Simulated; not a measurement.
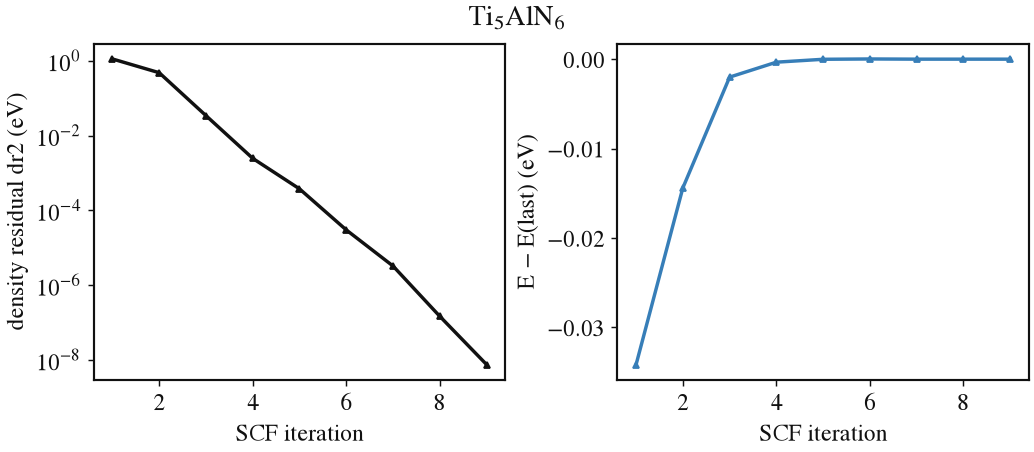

The plot shows the SCF iterations of a calculation: density residual dr2, Harris–Foulkes energy less its last value. The starting density is a sum of atomic densities corrected by a trained network.

Ti₅AlN₆ (12 atoms in the cell), run with an electronic-structure code.

```
crystal:
  lattice:
    - [2.9818233609, 0.0, 0.0]
    - [-1.4909116805, 2.5823347801, 0.0]
    - [0.0, 0.0, 14.6961809904]
  atoms:
    - { symbol: Ti, position: [0.0, 0.0, 0.0] }
    - { symbol: Ti, position: [0.6666666667, 0.3333333333, 0.1688984079] }
    - { symbol: Ti, position: [0.3333333333, 0.6666666667, 0.3322182913] }
    - { symbol: Ti, position: [0.6666666667, 0.3333333333, 0.6677817087] }
    - { symbol: Ti, position: [0.3333333333, 0.6666666667, 0.8311015921] }
    - { symbol: Al, position: [0.0, 0.0, 0.5] }
    - { symbol: "N", position: [0.3333333333, 0.6666666667, 0.0836592932] }
    - { symbol: "N", position: [0.0, 0.0, 0.2518875322] }
    - { symbol: "N", position: [0.6666666667, 0.3333333333, 0.4226933892] }
    - { symbol: "N", position: [0.3333333333, 0.6666666667, 0.5773066108] }
    - { symbol: "N", position: [0.0, 0.0, 0.7481124678] }
    - { symbol: "N", position: [0.6666666667, 0.3333333333, 0.9163407068] }
basis:
  ecutwfc: 420
kpoints:
  mp_grid: { grid: [12, 12, 4] }
hamiltonian:
  xc: pbe
scf:
  occupations: { method: gaussian, width: 1.0 }
  max_iter: 60
output:
  forces: true
  eigenvalues: true
  stress: true
```

Launched with:
```bash
dft run input.yaml --threads 4 --pin off --max-ram 8192MiB --backend cpu --events-out ev --progress --plain --runs-dir out
```

> Was self-consistency reached?

It converged, after 9 iterations. The residual falls at every step.

> Read the residual at the first and at the last step drawn.

It starts near 1 and ends near 8 × 10⁻⁹ eV.

> Is anything amiss with this input?

The input holds a fault (a smearing of electronvolts). The SCF closed all the same, which doesn't make the results meaningful for the real system.

Timing: the run behind this (12 atoms in its input) needed 5.3 s on 4 threads of Intel Xeon 6975P-C (Granite Rapids), with a peak memory of 0.76 GiB. The host was shared, so the time is rough. The program was a development build.
